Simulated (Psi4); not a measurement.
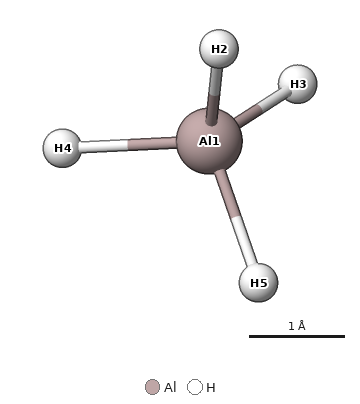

*The structure as given in the input (ball-and-stick view, seen at a tilt; atoms are numbered from 1 in the order of the input). Sticks mark near contacts.*

Bond lengths as drawn: Al–H 1.63 Å.

# AlH4 (charge −1): property calculation

- system: AlH4, charge −1, SMILES [AlH4-]
- method: BP86/cc-pV5Z, RKS (Psi4 1.11)

The geometry comes from this level: GFN2-xTB.

**The input (job.inp)**
```
memory 1.6 GB

molecule {
  -1 1
  Al    -0.000020     0.000060    -0.001080
  H      1.443510    -0.504270     0.556410
  H     -1.182970    -0.604500     0.939130
  H     -0.203840    -0.517130    -1.530710
  H     -0.056670     1.625850     0.036250
  symmetry c1
}

set puream true
set scf_type df
set dft_radial_points 99
set dft_spherical_points 590

energy_value, wavefunction = energy("bp86/cc-pV5Z", return_wfn=True)
oeprop(wavefunction, "DIPOLE", "QUADRUPOLE", "MULLIKEN_CHARGES", "LOWDIN_CHARGES")
print_variables()
```

Run as:
```bash
psi4 -n 1 job.inp job.out
```

**The program's output**
```
Psi4 1.11 release

   => Loading Basis Set <=

    Name: CC-PV5Z
    Role: ORBITAL
    Keyword: BASIS

         ---------------------------------------------------------
                                   SCF
                              RKS Reference
                        1 Threads,   1525 MiB Core
         ---------------------------------------------------------

  ==> Geometry <==

    Molecular point group: c1
    Full point group: C1

    Geometry (in Angstrom), charge = -1, multiplicity = 1:

       Center              X                  Y                   Z               Mass
    ------------   -----------------  -----------------  -----------------  -----------------
         AL          -0.000003574673     0.000009424138    -0.000175483942    26.981538530000
         H            1.443526425327    -0.504320575862     0.557314516058     1.007825032230
         H           -1.182953574673    -0.604550575862     0.940034516058     1.007825032230
         H           -0.203823574673    -0.517180575862    -1.529805483942     1.007825032230
         H           -0.056653574673     1.625799424138     0.037154516058     1.007825032230

  Running in c1 symmetry.

  Rotational constants: A =      2.37020  B =      2.36768  C =      2.36687 [cm^-1]
  Rotational constants: A =  71056.81691  B =  70981.25435  C =  70956.97818 [MHz]
  Nuclear repulsion =   18.102884358391940

  Charge       = -1
  Multiplicity = 1
  Electrons    = 18
  Nalpha       = 9
  Nbeta        = 9

  ==> Algorithm <==

  SCF Algorithm Type is DF.
  DIIS enabled.
  MOM disabled.
  Fractional occupation disabled.
  Guess Type is SAD.
  Energy threshold   = 1.00e-06
  Density threshold  = 1.00e-06
  Integral threshold = 1.00e-12

  ==> Primary Basis <==

  Basis Set: CC-PV5Z
    Blend: CC-PV5Z
    Number of shells: 83
    Number of basis functions: 315
    Number of Cartesian functions: 410
    Spherical Harmonics?: true
    Max angular momentum: 5

  ==> DFT Potential <==

   => LibXC <=

    Version 7.1.2

   => Composite Functional: BP86 <=

    BP86 GGA Exchange-Correlation Functional

    Deriv               =              1
    GGA                 =           TRUE
    Meta                =          FALSE

    Exchange Hybrid     =          FALSE
    MP2 Hybrid          =          FALSE

   => Exchange Functionals <=

    1.0000     XC_GGA_X_B88

   => Correlation Functionals <=

    1.0000     XC_GGA_C_P86

   => LibXC Density Thresholds  <==

    XC_GGA_C_P86:  1.00E-15
    XC_GGA_X_B88:  1.00E-15

   => Molecular Quadrature <=

    Radial Scheme          =       TREUTLER
    Pruning Scheme         =           NONE
    Nuclear Scheme         =       TREUTLER

    Blocking Scheme        =         OCTREE
    BS radius alpha        =              1
    Pruning alpha          =              1
    Radial Points          =             99
    Spherical Points       =            590
    Total Points           =         282193
    Total Blocks           =           2063
    Max Points             =            256
    Max Functions          =            307
    Weights Tolerance      =       1.00E-15

   => Loading Basis Set <=

    Name: (CC-PV5Z AUX)
    Role: JKFIT
    Keyword: DF_BASIS_SCF

  ==> Integral Setup <==

  DFHelper Memory: AOs need 0.399 GiB; user supplied 0.399 GiB.
  SCF_SUBTYPE=INCORE selected. In-core MEM_DF algorithm will be used.
  Using in-core AOs.

  ==> MemDFJK: Density-Fitted J/K Matrices <==

    J tasked:                   Yes
    K tasked:                    No
    wK tasked:                   No
    Memory [MiB]:               408
    Algorithm:                 Core
    Schwarz Cutoff:           1E-12
    Mask sparsity (%):       3.0194
    Fitting Condition:        1E-10

   => Auxiliary Basis Set <=

  Basis Set: (CC-PV5Z AUX)
    Blend: CC-PV5Z-JKFIT
    Number of shells: 111
    Number of basis functions: 513
    Number of Cartesian functions: 727
    Spherical Harmonics?: true
    Max angular momentum: 6

  Cached 33.3% of DFT collocation blocks in 0.625 [GiB].

  Minimum eigenvalue in the overlap matrix is 6.6677744860E-05.
  Reciprocal condition number of the overlap matrix is 8.9332457476E-06.
    Using symmetric orthogonalization.

  ==> Pre-Iterations <==

  SCF Guess: Superposition of Atomic Densities via on-the-fly atomic UHF (no occupation information).

   -------------------------
    Irrep   Nso     Nmo
   -------------------------
     A        315     315
   -------------------------
    Total     315     315
   -------------------------

  ==> Iterations <==

                           Total Energy        Delta E     RMS |[F,P]|

   @DF-RKS iter SAD:  -244.38509232796764   -2.44385e+02   0.00000e+00
   @DF-RKS iter   1:  -244.73886187756483   -3.53770e-01   1.37996e-03 DIIS/ADIIS
   @DF-RKS iter   2:  -244.77618874890794   -3.73269e-02   1.25555e-03 DIIS/ADIIS
   @DF-RKS iter   3:  -244.88766540671094   -1.11477e-01   1.01917e-04 DIIS/ADIIS
   @DF-RKS iter   4:  -244.88832118095141   -6.55774e-04   1.87892e-05 DIIS
   @DF-RKS iter   5:  -244.88835146925521   -3.02883e-05   3.38831e-06 DIIS
   @DF-RKS iter   6:  -244.88835239874246   -9.29487e-07   1.13854e-06 DIIS
   @DF-RKS iter   7:  -244.88835251874116   -1.19999e-07   2.82730e-08 DIIS
  Energy and wave function converged.

  ==> Post-Iterations <==

   Electrons on quadrature grid:
      Ntotal   =   17.9999999513 ; deviation = -4.870e-08

    Orbital Energies [Eh]
    ---------------------

    Doubly Occupied:

       1A    -55.148236     2A     -3.678621     3A     -2.280214
       4A     -2.280210     5A     -2.280205     6A     -0.166147
       7A     -0.046376     8A     -0.046219     9A     -0.046134

    Virtual:

      10A      0.168449    11A      0.168472    12A      0.168526
      13A      0.188570    14A      0.232695    15A      0.232715
      16A      0.232728    17A      0.267222    18A      0.267226
      19A      0.275042    20A      0.320404    21A      0.320444
      22A      0.320521    23A      0.438675    24A      0.439583
      25A      0.439669    26A      0.439827    27A      0.491146
      28A      0.491173    29A      0.491254    30A      0.566714
      31A      0.566771    32A      0.566804    33A      0.583364
      34A      0.601474    35A      0.601484    36A      0.624889
      37A      0.624959    38A      0.624997    39A      0.676143
      40A      0.729667    41A      0.729802    42A      0.729820
      43A      0.809510    44A      0.810124    45A      0.810335
      46A      0.898110    47A      0.898232    48A      0.923972
      49A      0.924064    50A      0.924119    51A      0.980822
      52A      1.067977    53A      1.067995    54A      1.068004
      55A      1.161304    56A      1.161331    57A      1.161382
      58A      1.194218    59A      1.194258    60A      1.194310
      61A      1.257633    62A      1.257744    63A      1.308711
      64A      1.321091    65A      1.321435    66A      1.321578
      67A      1.413314    68A      1.424486    69A      1.424578
      70A      1.424839    71A      1.497658    72A      1.497814
      73A      1.498274    74A      1.583286    75A      1.583305
      76A      1.624592    77A      1.624812    78A      1.624949
      79A      1.674921    80A      1.741435    81A      1.743047
      82A      1.743711    83A      1.929337    84A      1.929390
      85A      1.929667    86A      1.962855    87A      1.963030
      88A      2.091598    89A      2.091688    90A      2.091753
      91A      2.093008    92A      2.093232    93A      2.093562
      94A      2.093687    95A      2.254255    96A      2.254331
      97A      2.254404    98A      2.281057    99A      2.281100
     100A      2.386561   101A      2.386792   102A      2.387132
     103A      2.448097   104A      2.448262   105A      2.559445
     106A      2.559473   107A      2.559511   108A      2.613371
     109A      2.613525   110A      2.613595   111A      2.710181
     112A      2.739857   113A      2.739875   114A      2.739956
     115A      2.797388   116A      2.799312   117A      2.800008
     118A      2.876307   119A      2.877124   120A      2.877361
     121A      3.011966   122A      3.030643   123A      3.030687
     124A      3.125586   125A      3.126150   126A      3.127982
     127A      3.155065   128A      3.155411   129A      3.155501
     130A      3.157084   131A      3.295164   132A      3.295274
     133A      3.295363   134A      3.347009   135A      3.347311
     136A      3.348454   137A      3.361181   138A      3.361420
     139A      3.470645   140A      3.593312   141A      3.611318
     142A      3.611576   143A      3.612481   144A      3.745024
     145A      3.746453   146A      3.746805   147A      3.921626
     148A      3.921644   149A      3.955590   150A      3.956213
     151A      3.957679   152A      3.969910   153A      3.971154
     154A      3.971473   155A      4.027469   156A      4.378092
     157A      4.442954   158A      4.443668   159A      4.443906
     160A      4.525766   161A      4.525998   162A      4.601761
     163A      4.602047   164A      4.602645   165A      4.891921
     166A      4.892405   167A      4.894072   168A      5.050403
     169A      5.050460   170A      5.050627   171A      5.051531
     172A      5.054361   173A      5.055385   174A      5.119438
     175A      5.119705   176A      5.119718   177A      5.122667
     178A      5.122719   179A      5.123186   180A      5.149602
     181A      5.149748   182A      5.149943   183A      5.207658
     184A      5.207696   185A      5.208060   186A      5.301007
     187A      5.301100   188A      5.599269   189A      5.599608
     190A      5.600988   191A      5.709724   192A      5.709873
     193A      5.710105   194A      5.800128   195A      5.800294
     196A      6.122181   197A      6.207164   198A      6.207568
     199A      6.207661   200A      6.306059   201A      6.306318
     202A      6.616814   203A      6.617423   204A      6.617727
     205A      6.675405   206A      6.675589   207A      6.675852
     208A      7.474561   209A      7.474837   210A      7.475394
     211A      7.562824   212A     10.720871   213A     10.721220
     214A     10.721381   215A     12.384790   216A     12.404120
     217A     12.404173   218A     12.404194   219A     12.417190
     220A     12.417235   221A     12.417307   222A     12.418550
     223A     12.418604   224A     12.418725   225A     12.434641
     226A     12.434663   227A     12.438368   228A     12.438406
     229A     12.438450   230A     12.439748   231A     12.461634
     232A     12.461708   233A     12.461873   234A     12.473111
     235A     12.473337   236A     12.473420   237A     12.483961
     238A     12.483986   239A     12.484010   240A     12.484671
     241A     12.484692   242A     12.501931   243A     12.502285
     244A     12.520381   245A     12.520414   246A     12.520483
     247A     12.523949   248A     12.524008   249A     12.524042
     250A     12.531918   251A     12.531929   252A     12.651268
     253A     12.651523   254A     12.652057   255A     12.662546
     256A     12.663382   257A     12.663600   258A     12.674434
     259A     12.735702   260A     12.894811   261A     12.895306
     262A     12.895461   263A     12.951075   264A     12.951268
     265A     13.162316   266A     13.162323   267A     13.162610
     268A     13.292935   269A     13.293149   270A     13.293382
     271A     13.311515   272A     13.311666   273A     13.526390
     274A     13.526851   275A     13.527184   276A     13.549492
     277A     13.549630   278A     13.549782   279A     13.628047
     280A     13.628073   281A     13.628237   282A     13.727385
     283A     13.727419   284A     13.727550   285A     13.845778
     286A     13.845856   287A     13.886594   288A     13.886637
     289A     13.886921   290A     13.894587   291A     14.138577
     292A     14.138671   293A     14.138737   294A     14.176102
     295A     14.176232   296A     14.176400   297A     14.204785
     298A     14.204900   299A     14.645908   300A     14.679489
     301A     14.680072   302A     14.680537   303A     16.768139
     304A     16.768251   305A     17.003225   306A     17.003681
     307A     17.003965   308A     17.107888   309A     17.108025
     310A     17.108529   311A     17.721497   312A     17.721586
     313A     17.722037   314A     17.811178   315A     33.841013

    Final Occupation by Irrep:
              A
    DOCC [     9 ]
    NA   [     9 ]
    NB   [     9 ]

  @DF-RKS Final Energy:  -244.88835251874116

   => Energetics <=

    Nuclear Repulsion Energy =             18.1028843583919397
    One-Electron Energy =                -379.5784271594965276
    Two-Electron Energy =                 136.8972167360103640
    DFT Exchange-Correlation Energy =     -20.3100264536469055
    Empirical Dispersion Energy =           0.0000000000000000
    VV10 Nonlocal Energy =                  0.0000000000000000
    Total Energy =                       -244.8883525187411578

Computation Completed

Properties will be evaluated at   0.000000,   0.000000,   0.000000 [a0]

Properties computed using the SCF density matrix

 Multipole Moments:

 ------------------------------------------------------------------------------------
     Multipole            Electronic (a.u.)      Nuclear  (a.u.)        Total (a.u.)
 ------------------------------------------------------------------------------------

 L = 1.  Multiply by 2.5417464519 to convert [e a0] to [Debye]
 Dipole X            :         -0.0001824            0.0000930           -0.0000894
 Dipole Y            :          0.0006227           -0.0002453            0.0003774
 Dipole Z            :         -0.0080521            0.0045670           -0.0034851
 Magnitude           :                                                    0.0035066

 ------------------------------------------------------------------------------------

	total time  =         21 seconds =       0.35 minutes

Properties will be evaluated at   0.000000,   0.000000,   0.000000 [a0]
OEProp: No title given, name of density matrix used for the following properties is 'SCF density'

 Multipole Moments:

 ------------------------------------------------------------------------------------
     Multipole            Electronic (a.u.)      Nuclear  (a.u.)        Total (a.u.)
 ------------------------------------------------------------------------------------

 L = 1.  Multiply by 2.5417464519 to convert [e a0] to [Debye]
 Dipole X            :         -0.0001824            0.0000930           -0.0000894
 Dipole Y            :          0.0006227           -0.0002453            0.0003774
 Dipole Z            :         -0.0080521            0.0045670           -0.0034851
 Magnitude           :                                                    0.0035066

 L = 2.  Multiply by 1.3450342976 to convert [e a0^2] to [Debye ang]
 Quadrupole XX       :        -31.8857578           12.5983645          -19.2873933
 Quadrupole XY       :         -0.0021325            0.0016478           -0.0004847
 Quadrupole XZ       :         -0.0089757            0.0078083           -0.0011675
 Quadrupole YY       :        -31.8948022           12.6077164          -19.2870858
 Quadrupole YZ       :         -0.0084450            0.0079558           -0.0004892
 Quadrupole ZZ       :        -31.9177346           12.6271068          -19.2906277
 Traceless XX        :          0.0136737           -0.0126980            0.0009757
 Traceless YY        :          0.0046293           -0.0033462            0.0012831
 Traceless ZZ        :         -0.0183030            0.0160442           -0.0022588

 ------------------------------------------------------------------------------------
  Mulliken Charges: (a.u.)
   Center  Symbol    Alpha    Beta     Spin     Total
       1    AL     5.98455  5.98455  0.00000  1.03091
       2     H     0.75390  0.75390  0.00000 -0.50780
       3     H     0.75392  0.75392  0.00000 -0.50785
       4     H     0.75376  0.75376  0.00000 -0.50751
       5     H     0.75388  0.75388  0.00000 -0.50776

   Total alpha =  9.00000, Total beta =  9.00000, Total charge = -1.00000

  Lowdin Charges: (a.u.)
   Center  Symbol    Alpha    Beta     Spin     Total
       1    AL     6.56719  6.56719  0.00000 -0.13438
       2     H     0.60819  0.60819  0.00000 -0.21637
       3     H     0.60818  0.60818  0.00000 -0.21637
       4     H     0.60821  0.60821  0.00000 -0.21643
       5     H     0.60823  0.60823  0.00000 -0.21645

  Total alpha =  9.00000, Total beta =  9.00000, Total charge = -1.00000

  Variable Map:
  ----------------------------------------------------------------------------
  "CURRENT ENERGY"              =>    -244.888352518741
  "CURRENT REFERENCE ENERGY"    =>    -244.888352518741
  "DD SOLVATION ENERGY"         =>       0.000000000000
  "DFT FUNCTIONAL TOTAL ENERGY" =>    -244.888352518741
  "DFT TOTAL ENERGY"            =>    -244.888352518741
  "DFT VV10 ENERGY"             =>       0.000000000000
  "DFT XC ENERGY"               =>     -20.310026453647
  "GRID ELECTRONS ALPHA"        =>       8.999999975651
  "GRID ELECTRONS BETA"         =>       8.999999975651
  "GRID ELECTRONS TOTAL"        =>      17.999999951303
  "NUCLEAR REPULSION ENERGY"    =>      18.102884358392
  "ONE-ELECTRON ENERGY"         =>    -379.578427159497
  "PCM POLARIZATION ENERGY"     =>       0.000000000000
  "PE ENERGY"                   =>       0.000000000000
  "SCF ITERATION ENERGY"        =>    -244.888352518741
  "SCF ITERATIONS"              =>       7.000000000000
  "SCF TOTAL ENERGY"            =>    -244.888352518741
  "TWO-ELECTRON ENERGY"         =>     136.897216736010
  "XC GRID RADIAL POINTS"       =>      99.000000000000
  "XC GRID SPHERICAL POINTS"    =>     590.000000000000
  "XC GRID TOTAL POINTS"        =>  282193.000000000000

  Array Variable Map:
  ----------------------------------------------------------------------------
  "CURRENT DIPOLE"              =>      -0.000089387096 ... -0.003485085675 1 by 3
  "DIPOLE"                      =>      -0.000089387096 ... -0.003485085675 1 by 3
  "QUADRUPOLE"                  =>     -19.287393280072 ... -19.290627731509 1 by 6
  "SCF DIPOLE"                  =>      -0.000089387096 ... -0.003485085675 1 by 3
  "SCF TOTAL ENERGIES"          =>    -244.385092327968 ... -244.888352518741 1 by 8

    Psi4 run time: 0:00:21.17
```

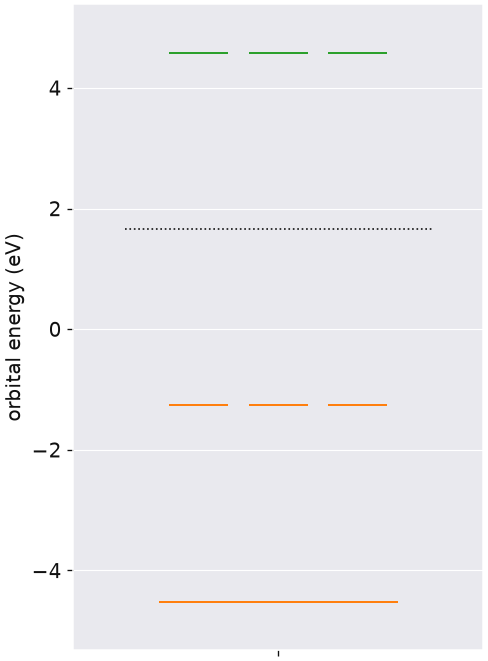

*Orbital energies near the frontier; the dotted line parts filled from empty levels, and levels within 0.02 eV of each other stand side by side.*

Highest filled −1.26 eV, lowest empty 4.58 eV, 5.84 eV apart.

**Key numbers**

```json
{"quantity": "outcome", "value": "converged"}
{"quantity": "total energy", "value": "−244.888353 hartree"}
{"quantity": "basis functions", "value": "315"}
{"quantity": "HOMO", "value": "−1.26 eV"}
{"quantity": "LUMO", "value": "4.58 eV"}
{"quantity": "hardware", "value": "1 thread of AMD EPYC (Zen 5), 64 GiB of memory available, shared host"}
{"quantity": "wall time", "value": "22 s"}
{"quantity": "peak memory", "value": "1.5 GiB"}
```
